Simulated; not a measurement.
# Resistivity from frozen vibrations: Mo(100) with 4 thermally displaced layers, 2x2, part 2 of 2

Aim: the resistivity of Mo at 80 K from frozen thermal displacements between perfect leads.

unnamed code; plane-wave DFT, PBE, PAW files; ballistic transport by layer matching (Landauer), zero bias; PAW set soft_1.

So far, open channels per spin nearest the Fermi level: step 2 (with 4 displaced layers) 6.78.

## Step 3: With 8 displaced layers

System of this step: Mo(100) with 8 thermally displaced layers, 2x2. The cell holds 72 atoms: 72 Mo. Cell: a = 6.294 Å, b = 6.294 Å, c = 28.323 Å, α = 90.0°, β = 90.0°, γ = 90.0°. It derives from Mo. Regions: lead, 40 atoms (40 Mo); scattering region, 32 atoms (32 Mo). The structure is stacked along c, and the current runs across the ab planes.

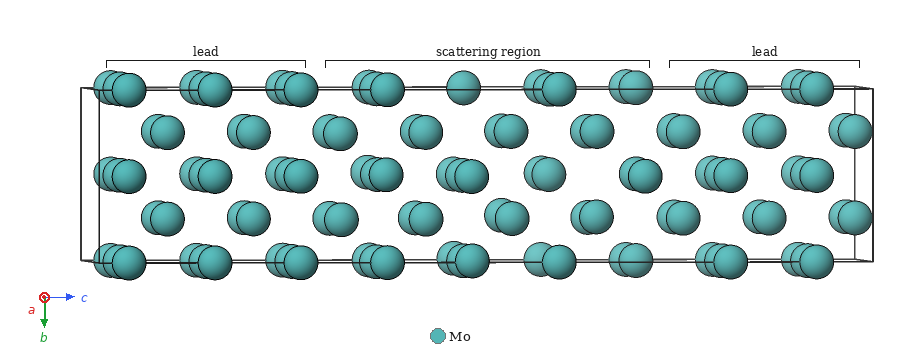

The cell of this step (molybdenum teal). Some periodic images of atoms are drawn too.

Input file input.yaml:

```yaml
crystal:
  lattice:
    - [6.294, 0.0, 0.0]
    - [0.0, 6.294, 0.0]
    - [0.0, 0.0, 28.323]
  atoms:
    - { symbol: Mo, position: [0.0, 0.0, 0.0277777778] }
    - { symbol: Mo, position: [0.0, 0.5, 0.0277777778] }
    - { symbol: Mo, position: [0.5, 0.0, 0.0277777778] }
    - { symbol: Mo, position: [0.5, 0.5, 0.0277777778] }
    - { symbol: Mo, position: [0.25, 0.25, 0.0833333333] }
    - { symbol: Mo, position: [0.25, 0.75, 0.0833333333] }
    - { symbol: Mo, position: [0.75, 0.25, 0.0833333333] }
    - { symbol: Mo, position: [0.75, 0.75, 0.0833333333] }
    - { symbol: Mo, position: [0.0, 0.0, 0.1388888889] }
    - { symbol: Mo, position: [0.0, 0.5, 0.1388888889] }
    - { symbol: Mo, position: [0.5, 0.0, 0.1388888889] }
    - { symbol: Mo, position: [0.5, 0.5, 0.1388888889] }
    - { symbol: Mo, position: [0.25, 0.25, 0.1944444444] }
    - { symbol: Mo, position: [0.25, 0.75, 0.1944444444] }
    - { symbol: Mo, position: [0.75, 0.25, 0.1944444444] }
    - { symbol: Mo, position: [0.75, 0.75, 0.1944444444] }
    - { symbol: Mo, position: [0.0, 0.0, 0.25] }
    - { symbol: Mo, position: [0.0, 0.5, 0.25] }
    - { symbol: Mo, position: [0.5, 0.0, 0.25] }
    - { symbol: Mo, position: [0.5, 0.5, 0.25] }
    - { symbol: Mo, position: [0.248240002, 0.2527917454, 0.305127931] }
    - { symbol: Mo, position: [0.252222284, 0.7549589273, 0.3049434274] }
    - { symbol: Mo, position: [0.7562337235, 0.258210392, 0.3067694833] }
    - { symbol: Mo, position: [0.7559001606, 0.7555525367, 0.3080919141] }
    - { symbol: Mo, position: [0.0009409216, 1.05507e-05, 0.3617896074] }
    - { symbol: Mo, position: [0.9954022583, 0.492137036, 0.3601188513] }
    - { symbol: Mo, position: [0.5018861137, 0.0023948346, 0.3593827061] }
    - { symbol: Mo, position: [0.4904649569, 0.4983995285, 0.3608995474] }
    - { symbol: Mo, position: [0.2497509206, 0.2533987753, 0.4180491063] }
    - { symbol: Mo, position: [0.2511689142, 0.7531017189, 0.4154345637] }
    - { symbol: Mo, position: [0.7440449357, 0.2511959576, 0.4174144133] }
    - { symbol: Mo, position: [0.7536766106, 0.7530007589, 0.4175488628] }
    - { symbol: Mo, position: [0.0040997579, 0.9911295541, 0.471396285] }
    - { symbol: Mo, position: [0.0023042481, 0.5030206544, 0.4705211168] }
    - { symbol: Mo, position: [0.5059386282, 0.9977784115, 0.4719607442] }
    - { symbol: Mo, position: [0.5013862081, 0.5037950316, 0.4706099642] }
    - { symbol: Mo, position: [0.2550114367, 0.2503912985, 0.5269106119] }
    - { symbol: Mo, position: [0.2486064285, 0.738934184, 0.5270492063] }
    - { symbol: Mo, position: [0.7509209184, 0.2464104289, 0.527408763] }
    - { symbol: Mo, position: [0.7492570149, 0.7502449285, 0.528925995] }
    - { symbol: Mo, position: [0.999873965, 0.9986839112, 0.5839393097] }
    - { symbol: Mo, position: [0.0105128827, 0.4982648384, 0.5839103095] }
    - { symbol: Mo, position: [0.492014887, 0.0068115685, 0.5840751404] }
    - { symbol: Mo, position: [0.506747304, 0.4997010072, 0.5821601648] }
    - { symbol: Mo, position: [0.2544858795, 0.2538147666, 0.6379134693] }
    - { symbol: Mo, position: [0.2425432597, 0.7522737332, 0.6386960727] }
    - { symbol: Mo, position: [0.763224101, 0.2468903747, 0.6382942558] }
    - { symbol: Mo, position: [0.7494392555, 0.7415706406, 0.6378886651] }
    - { symbol: Mo, position: [0.0083245932, 0.9993349012, 0.6937600067] }
    - { symbol: Mo, position: [0.993561011, 0.5029386983, 0.6951850299] }
    - { symbol: Mo, position: [0.5012983013, 0.9980296668, 0.694788175] }
    - { symbol: Mo, position: [0.5019317969, 0.4965530185, 0.6951445691] }
    - { symbol: Mo, position: [0.25, 0.25, 0.75] }
    - { symbol: Mo, position: [0.25, 0.75, 0.75] }
    - { symbol: Mo, position: [0.75, 0.25, 0.75] }
    - { symbol: Mo, position: [0.75, 0.75, 0.75] }
    - { symbol: Mo, position: [0.0, 0.0, 0.8055555556] }
    - { symbol: Mo, position: [0.0, 0.5, 0.8055555556] }
    - { symbol: Mo, position: [0.5, 0.0, 0.8055555556] }
    - { symbol: Mo, position: [0.5, 0.5, 0.8055555556] }
    - { symbol: Mo, position: [0.25, 0.25, 0.8611111111] }
    - { symbol: Mo, position: [0.25, 0.75, 0.8611111111] }
    - { symbol: Mo, position: [0.75, 0.25, 0.8611111111] }
    - { symbol: Mo, position: [0.75, 0.75, 0.8611111111] }
    - { symbol: Mo, position: [0.0, 0.0, 0.9166666667] }
    - { symbol: Mo, position: [0.0, 0.5, 0.9166666667] }
    - { symbol: Mo, position: [0.5, 0.0, 0.9166666667] }
    - { symbol: Mo, position: [0.5, 0.5, 0.9166666667] }
    - { symbol: Mo, position: [0.25, 0.25, 0.9722222222] }
    - { symbol: Mo, position: [0.25, 0.75, 0.9722222222] }
    - { symbol: Mo, position: [0.75, 0.25, 0.9722222222] }
    - { symbol: Mo, position: [0.75, 0.75, 0.9722222222] }
kpoints:
  mp_grid: { grid: [4, 4, 1] }
hamiltonian:
  xc: pbe
  pseudopotentials: { kind: paw, paw: { folder: soft_1 } }
scf:
  occupations: { method: fermi_dirac, width: 0.1 }
output:
  transmission: { leads: [[0, 4]], kmesh: [8, 8], e_range: [-0.05, 0.05], de: 0.05 }
  write_potential: true
  write_density: true
  volumetric_format: npy
```

Launch:

```console
$ dft run input.yaml --threads 4 --pin off --max-ram 15360MiB --backend cpu --events-out ev --progress --plain --runs-dir out
```

Numbers of over 12 decimals in the logs are rounded to 6 here.

The log of the run:

```text
[...]
Crystal: 72 atoms, lattice volume = 1122.000 Å³
Basis set: ecut = 420 eV, 21955 PW (Γ)
Bands: 605, of which v1, the nominal top of the filled ones, is band 504 counted from 1 (503 counted from 0)
Symmetry: 1 space group operations
[...]
k-points: 10 of 16 (time reversal used)
[...]
SCF iter   1: F=—  HF=-356880.222961 eV  |F-HF|=—  |Δ(HF+E_count)|=         —  Δρ=1.06e-1  dr2=1.26e2  ethr=3.10e-3  ⟨swp⟩=4.4  Hψ=22230  notcnv=0
[...]
SCF iter   8: F=-356835.894522 eV  HF=-356835.894522 eV  |F-HF|=1.35e-8  |Δ(HF+E_count)|=  4.07e-10  Δρ=8.68e-7  dr2=1.85e-8  ethr=9.92e-12  ⟨swp⟩=6.7  Hψ=13767  notcnv=0
SCF 1 converged in 8 iterations: F = -356835.894522 eV  dr2 = 1.85e-8
[...]
transmission: 192 of 1904 steps passed
transmission: 381 of 1904 steps passed
[...]
transmission: 1904 of 1904 steps passed
SCF converged after 8 iterations
Free energy (F): -356835.894522 eV
[...]
Internal energy: -356834.248403 eV  (E = F + TS)
E sigma→0 (E₀):  -356835.071463 eV
Entropy (-TS):   -1.646118 eV (-22.863 meV/atom)
Fermi energy:    21.108597 eV
[...]
--- Band table (eV; the first three rows and the last of 10) ---
  k-point 0: bands = [... 500 lower, 20.9381, 20.9537, 20.9562, 20.9723, 20.9917, 21.0009, 21.0182, 21.0252, ... 97 higher]
  k-point 1: bands = [... 500 lower, 21.0476, 21.0628, 21.0996, 21.1194, 21.1253, 21.1412, 21.1552, 21.1645, ... 97 higher]
  k-point 2: bands = [... 500 lower, 21.0119, 21.0231, 21.0307, 21.0400, 21.2019, 21.2142, 21.3099, 21.3219, ... 97 higher]
  k-point 9: bands = [... 500 lower, 20.3666, 20.3706, 20.3943, 20.3963, 21.4420, 21.4464, 21.4559, 21.4732, ... 97 higher]
--- Transmission ---
  basis      : 349 plane waves across, 56 finite elements along
  points     : 34, standing for a mesh of 8 x 8
[...]
channels       : 6.593750e0 a spin
[...]
slowest decay  : 0.0396 /Å at (0.5000, 0.3750)
  junction   : crystal 0 to crystal 0, 0.70 to 27.45 Å
    transmission   : 6.122005e0 a spin
[...]
```

Wall time 22 min (4 threads of Arm Neoverse V1, shared host); peak memory 8 GiB.

Numbers from this step:

| Item | Value |
| --- | --- |
| free energy | -356835.8945 eV |
| energy at zero smearing | -356835.0715 eV |
| Fermi energy | 21.11 eV |
| transmission per spin nearest the Fermi level | 6.122 |
| open channels per spin nearest the Fermi level | 6.594 |
| step of the lead's potential | 2.3 meV |

Per spin. The transmission, zone mean by energy, zero at the Fermi level:

```tsv
energy (eV)	transmission, zone mean
-0.0500	6.11
0.0000	6.12
0.0500	6.10
```

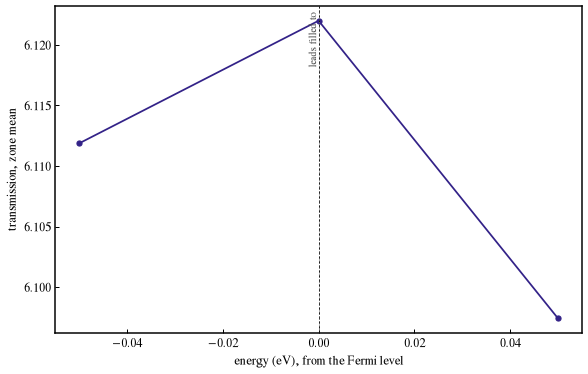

Transmission, zone mean, plotted against energy.

Over the solved energies the transmission per spin lies between 6.10 and 6.12, out of 6.59 channels of the lead on average (up to 6.66).

## Step 4: With 12 displaced layers

System of this step: Mo(100) with 12 thermally displaced layers, 2x2. The cell holds 88 atoms: 88 Mo. Cell: a = 6.294 Å, b = 6.294 Å, c = 34.617 Å, α = 90.0°, β = 90.0°, γ = 90.0°. It derives from Mo. Regions: lead, 40 atoms (40 Mo); scattering region, 48 atoms (48 Mo). The structure is stacked along c, and the current runs across the ab planes.

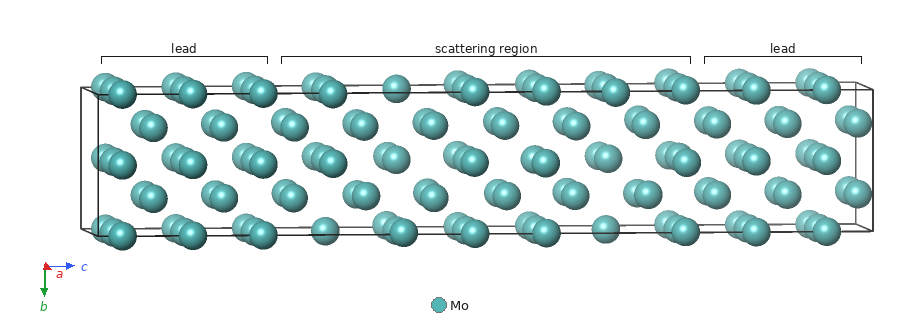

The cell of this step (molybdenum teal). Some periodic images of atoms are drawn too.

Input file input.yaml:

```yaml
crystal:
  lattice:
    - [6.294, 0.0, 0.0]
    - [0.0, 6.294, 0.0]
    - [0.0, 0.0, 34.617]
  atoms:
    - { symbol: Mo, position: [0.0, 0.0, 0.0227272727] }
    - { symbol: Mo, position: [0.0, 0.5, 0.0227272727] }
    - { symbol: Mo, position: [0.5, 0.0, 0.0227272727] }
    - { symbol: Mo, position: [0.5, 0.5, 0.0227272727] }
    - { symbol: Mo, position: [0.25, 0.25, 0.0681818182] }
    - { symbol: Mo, position: [0.25, 0.75, 0.0681818182] }
    - { symbol: Mo, position: [0.75, 0.25, 0.0681818182] }
    - { symbol: Mo, position: [0.75, 0.75, 0.0681818182] }
    - { symbol: Mo, position: [0.0, 0.0, 0.1136363636] }
    - { symbol: Mo, position: [0.0, 0.5, 0.1136363636] }
    - { symbol: Mo, position: [0.5, 0.0, 0.1136363636] }
    - { symbol: Mo, position: [0.5, 0.5, 0.1136363636] }
    - { symbol: Mo, position: [0.25, 0.25, 0.1590909091] }
    - { symbol: Mo, position: [0.25, 0.75, 0.1590909091] }
    - { symbol: Mo, position: [0.75, 0.25, 0.1590909091] }
    - { symbol: Mo, position: [0.75, 0.75, 0.1590909091] }
    - { symbol: Mo, position: [0.0, 0.0, 0.2045454545] }
    - { symbol: Mo, position: [0.0, 0.5, 0.2045454545] }
    - { symbol: Mo, position: [0.5, 0.0, 0.2045454545] }
    - { symbol: Mo, position: [0.5, 0.5, 0.2045454545] }
    - { symbol: Mo, position: [0.2392909999, 0.2434743019, 0.2497202578] }
    - { symbol: Mo, position: [0.2494507229, 0.7441058507, 0.2503025739] }
    - { symbol: Mo, position: [0.7553440085, 0.2522834398, 0.2502066691] }
    - { symbol: Mo, position: [0.7541929592, 0.7520475154, 0.2489484867] }
    - { symbol: Mo, position: [0.9989745217, 0.0065373521, 0.2944075409] }
    - { symbol: Mo, position: [0.0003153782, 0.4980300589, 0.2946279667] }
    - { symbol: Mo, position: [0.4948791344, 0.0005114201, 0.2957448108] }
    - { symbol: Mo, position: [0.5015644092, 0.4926793952, 0.2951887724] }
    - { symbol: Mo, position: [0.2517502059, 0.2547932181, 0.3415281046] }
    - { symbol: Mo, position: [0.2542100797, 0.7555542595, 0.3416674742] }
    - { symbol: Mo, position: [0.7458730293, 0.2502938318, 0.3402526787] }
    - { symbol: Mo, position: [0.737943775, 0.7414904908, 0.342831847] }
    - { symbol: Mo, position: [0.9943436871, 0.9886493413, 0.3858253082] }
    - { symbol: Mo, position: [0.0076964834, 0.4997724014, 0.3867392588] }
    - { symbol: Mo, position: [0.4986315186, 0.9995786527, 0.3875295291] }
    - { symbol: Mo, position: [0.5040297122, 0.4995633511, 0.3871843327] }
    - { symbol: Mo, position: [0.2554394931, 0.2488904711, 0.4320666895] }
    - { symbol: Mo, position: [0.2512865062, 0.7466167476, 0.4328775149] }
    - { symbol: Mo, position: [0.7491543003, 0.2468639338, 0.4302756866] }
    - { symbol: Mo, position: [0.7435938971, 0.7577224628, 0.4307688044] }
    - { symbol: Mo, position: [0.0021746227, 0.9981413214, 0.4777433816] }
    - { symbol: Mo, position: [0.003049132, 0.4960700548, 0.4770040786] }
    - { symbol: Mo, position: [0.5005029909, 0.0005798985, 0.4772464853] }
    - { symbol: Mo, position: [0.4984140833, 0.5031863865, 0.478485061] }
    - { symbol: Mo, position: [0.2527363087, 0.2462530404, 0.5230917258] }
    - { symbol: Mo, position: [0.25030934, 0.7523369971, 0.5244253683] }
    - { symbol: Mo, position: [0.7489168604, 0.2499417712, 0.5219111716] }
    - { symbol: Mo, position: [0.7485371963, 0.7471186738, 0.5241998463] }
    - { symbol: Mo, position: [0.0015388721, 0.9971046628, 0.5699578083] }
    - { symbol: Mo, position: [0.9932762832, 0.5043601405, 0.5691172255] }
    - { symbol: Mo, position: [0.5029056048, 0.9986779159, 0.5680627159] }
    - { symbol: Mo, position: [0.4982612609, 0.5039795045, 0.566038149] }
    - { symbol: Mo, position: [0.2474118338, 0.2507692182, 0.6131014269] }
    - { symbol: Mo, position: [0.2407984375, 0.7487706782, 0.6129412663] }
    - { symbol: Mo, position: [0.7540513572, 0.2570743625, 0.613700225] }
    - { symbol: Mo, position: [0.7402084759, 0.7490067802, 0.6127857455] }
    - { symbol: Mo, position: [0.0034527065, 0.0085630116, 0.6593830864] }
    - { symbol: Mo, position: [0.0103034588, 0.5076674446, 0.6597320334] }
    - { symbol: Mo, position: [0.4956449898, 0.0010574962, 0.6578582454] }
    - { symbol: Mo, position: [0.50582667, 0.5012085852, 0.6604705489] }
    - { symbol: Mo, position: [0.2521274303, 0.2408658347, 0.7052704746] }
    - { symbol: Mo, position: [0.2554395802, 0.7591591575, 0.703785338] }
    - { symbol: Mo, position: [0.7460732303, 0.251072788, 0.7037091965] }
    - { symbol: Mo, position: [0.7437643467, 0.7451774792, 0.707058007] }
    - { symbol: Mo, position: [0.9974717312, 0.9954891763, 0.7496945965] }
    - { symbol: Mo, position: [0.000569885, 0.5070738863, 0.7509665504] }
    - { symbol: Mo, position: [0.5045165936, 0.0007450265, 0.750238467] }
    - { symbol: Mo, position: [0.4972854915, 0.4928909754, 0.7519691755] }
    - { symbol: Mo, position: [0.25, 0.25, 0.7954545455] }
    - { symbol: Mo, position: [0.25, 0.75, 0.7954545455] }
    - { symbol: Mo, position: [0.75, 0.25, 0.7954545455] }
    - { symbol: Mo, position: [0.75, 0.75, 0.7954545455] }
    - { symbol: Mo, position: [0.0, 0.0, 0.8409090909] }
    - { symbol: Mo, position: [0.0, 0.5, 0.8409090909] }
    - { symbol: Mo, position: [0.5, 0.0, 0.8409090909] }
    - { symbol: Mo, position: [0.5, 0.5, 0.8409090909] }
    - { symbol: Mo, position: [0.25, 0.25, 0.8863636364] }
    - { symbol: Mo, position: [0.25, 0.75, 0.8863636364] }
    - { symbol: Mo, position: [0.75, 0.25, 0.8863636364] }
    - { symbol: Mo, position: [0.75, 0.75, 0.8863636364] }
    - { symbol: Mo, position: [0.0, 0.0, 0.9318181818] }
    - { symbol: Mo, position: [0.0, 0.5, 0.9318181818] }
    - { symbol: Mo, position: [0.5, 0.0, 0.9318181818] }
    - { symbol: Mo, position: [0.5, 0.5, 0.9318181818] }
    - { symbol: Mo, position: [0.25, 0.25, 0.9772727273] }
    - { symbol: Mo, position: [0.25, 0.75, 0.9772727273] }
    - { symbol: Mo, position: [0.75, 0.25, 0.9772727273] }
    - { symbol: Mo, position: [0.75, 0.75, 0.9772727273] }
kpoints:
  mp_grid: { grid: [4, 4, 1] }
hamiltonian:
  xc: pbe
  pseudopotentials: { kind: paw, paw: { folder: soft_1 } }
scf:
  occupations: { method: fermi_dirac, width: 0.1 }
output:
  transmission: { leads: [[0, 4]], kmesh: [8, 8], e_range: [-0.05, 0.05], de: 0.05 }
  write_potential: true
  write_density: true
  volumetric_format: npy
```

The log of the run:

```text
[...]
Crystal: 88 atoms, lattice volume = 1371.333 Å³
Basis set: ecut = 420 eV, 26839 PW (Γ)
Bands: 740, of which v1, the nominal top of the filled ones, is band 616 counted from 1 (615 counted from 0)
Symmetry: 1 space group operations
[...]
k-points: 10 of 16 (time reversal used)
[...]
SCF iter   1: F=—  HF=-436186.438250 eV  |F-HF|=—  |Δ(HF+E_count)|=         —  Δρ=1.06e-1  dr2=1.55e2  ethr=3.10e-3  ⟨swp⟩=4.4  Hψ=27270  notcnv=0
[...]
SCF iter   8: F=-436132.083370 eV  HF=-436132.083370 eV  |F-HF|=2.73e-8  |Δ(HF+E_count)|=   1.22e-9  Δρ=9.18e-7  dr2=3.36e-8  ethr=8.12e-12  ⟨swp⟩=6.2  Hψ=16724  notcnv=0
SCF 1 converged in 8 iterations: F = -436132.083370 eV  dr2 = 3.36e-8
[...]
transmission: 228 of 2278 steps passed
transmission: 456 of 2278 steps passed
[...]
transmission: 2278 of 2278 steps passed
SCF converged after 8 iterations
Free energy (F): -436132.083370 eV
[...]
Internal energy: -436129.913034 eV  (E = F + TS)
E sigma→0 (E₀):  -436130.998202 eV
Entropy (-TS):   -2.170337 eV (-24.663 meV/atom)
Fermi energy:    21.134243 eV
[...]
--- Band table (eV; the first three rows and the last of 10) ---
  k-point 0: bands = [... 612 lower, 21.1109, 21.1184, 21.1263, 21.1294, 21.1303, 21.1467, 21.3141, 21.3159, ... 120 higher]
  k-point 1: bands = [... 612 lower, 21.0824, 21.0905, 21.0954, 21.1035, 21.1097, 21.1217, 21.1358, 21.1513, ... 120 higher]
  k-point 2: bands = [... 612 lower, 21.0543, 21.0855, 21.0926, 21.1067, 21.2126, 21.2253, 21.3111, 21.3530, ... 120 higher]
  k-point 9: bands = [... 612 lower, 20.3625, 20.3698, 20.3906, 20.3996, 21.4363, 21.4499, 21.4666, 21.4683, ... 120 higher]
--- Transmission ---
  basis      : 349 plane waves across, 67 finite elements along
  points     : 34, standing for a mesh of 8 x 8
[...]
channels       : 6.593750e0 a spin
[...]
slowest decay  : 0.0446 /Å at (0.3750, 0.5000)
  junction   : crystal 0 to crystal 0, 0.70 to 33.74 Å
    transmission   : 5.749065e0 a spin
[...]
```

Run time: 31 min. Hardware: 4 threads; peak memory 8.2 GiB.

This step gave:

```
free energy                                   : -436132.0834 eV
energy at zero smearing                       : -436130.9982 eV
Fermi energy                                  : 21.13 eV
transmission per spin nearest the Fermi level : 5.749
step of the lead's potential                  : 2.4 meV
```

Per spin. Table of transmission, zone mean by energy, zero at the Fermi level:

```tsv
energy (eV)	transmission, zone mean
-0.0500	5.70
0.0000	5.75
0.0500	5.91
```

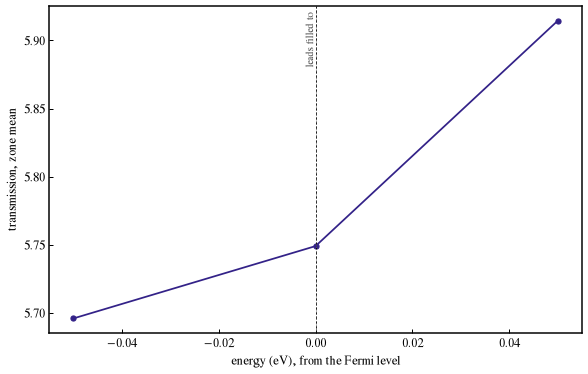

Transmission, zone mean, plotted against energy.

Over the solved energies the transmission per spin lies between 5.70 and 5.91, out of 6.64 channels of the lead on average (up to 6.78).

## Step 5: The fit

This step: plane-wave DFT, PBE, PAW files; ballistic transport by layer matching (Landauer), zero bias; resistivity from the slope of the area resistance; PAW set soft_1.

Numbers from this step:

```yaml
resistivity: 6.738 µΩ cm
intercept: -0.01728 fΩ m²
scatter_about_the_fit: 0.004385 fΩ m²
```

Resistance, by row:

```tsv
run	length (Å)	T	channels N	RA (fΩ m²)
n4	6.294	6.508	6.75	0.02823
n8	12.59	6.11	6.594	0.06133
n12	18.88	5.787	6.635	0.113
```

The area resistance by length of the displaced region:

```tsv
length of the displaced region (Å)	area resistance (fΩ m²)
6.29	0.0282
12.59	0.0613
18.88	0.113
```

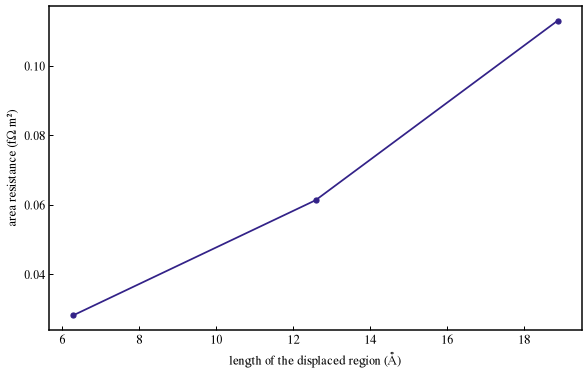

Area resistance, plotted against length of the displaced region.

The area resistance goes from 0.028 to 0.11 fΩ m² between 6.3 and 18.9 Å, a slope of 6.7 µΩ cm.

By hand from the end points: (0.1130 − 0.02823) fΩ m² / (18.88 − 6.29) Å = 6.7 µΩ cm, since 1 fΩ m² per Å is 1000 µΩ cm.

## Step 6: Outcome

```
resistivity from the slope  : 6.74 µΩ cm
area resistance over 6.29 Å : 0.0282 fΩ m²
area resistance over 12.6 Å : 0.0613 fΩ m²
area resistance over 18.9 Å : 0.113 fΩ m²
```

The slope gives 6.7 µΩ cm. The points scatter by 0.0044 fΩ m² about the line, with one random draw a length in a 2x2 cell, so the slope is a rough value. The mean square of the displacements drawn is 0.78, 0.91 and 1.0 of the nominal one at the three lengths; with each resistance scaled back by that, the slope is 5.9 µΩ cm, the value used below. The lead's own channel count moves between the runs (6.75, 6.59 and 6.64), which shifts RA and the slope too. Read with a model of isotropic scattering on a spherical Fermi surface and the lead's 1.3×10¹⁵ S/m², this slope means a mean free path near 112 Å; over these lengths the model's slope is 1.16 times its bulk resistivity, which would be 5.1 µΩ cm. This far under the Debye temperature the model doesn't describe a real metal: frozen displacements count zero-point motion as scattering and turn electrons through all angles, while in the metal the short-wave phonons freeze out. The measured value is 0.482 µΩ cm (CRC Handbook of Chemistry and Physics, 84th ed., 2003, Electrical Resistivity of Pure Metals); the scaled slope is 12 times that and the corrected value 10: clearly high.

[Logs are printed without paths, hosts, clocks, repeated set-up lines and the standing remarks that a program may print on its own settings, such as how far it seeks lower states.]

[Hosts, paths, dates, database ids (printed as entryN), source tags and the programs' standing remarks are cut or masked in the printed files.]
